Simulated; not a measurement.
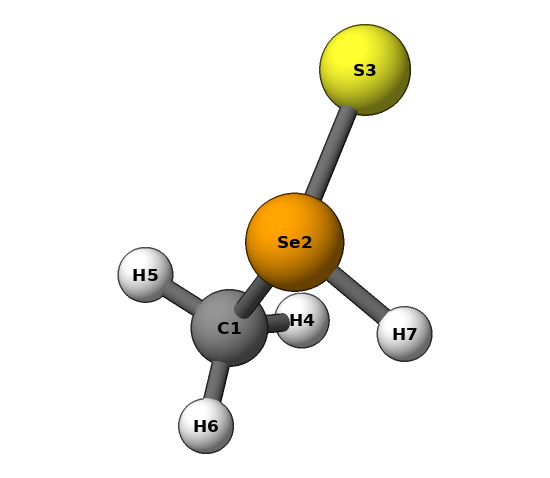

The questions are on Mulliken charges. Computed geometry: PBE-D4/def2-SVP optimisation. No frequency run is at hand to confirm it as a minimum. Level of theory: RKS PBE-D4/def2-SVP.

Give the Mulliken charges atom by atom.

| atom | value (e) |
| --- | --- |
| C1 | −0.19 |
| Se2 | 0.25 |
| S3 | −0.35 |
| H4 | 0.09 |
| H5 | 0.09 |
| H6 | 0.08 |
| H7 | 0.04 |

Mulliken values depend strongly on the basis set and can even reverse the polarity of a bond.

The run behind this (7 atoms in its input) took 12 s on 2 threads of Arm Neoverse V1. The host was shared with other jobs. The program was a development build.
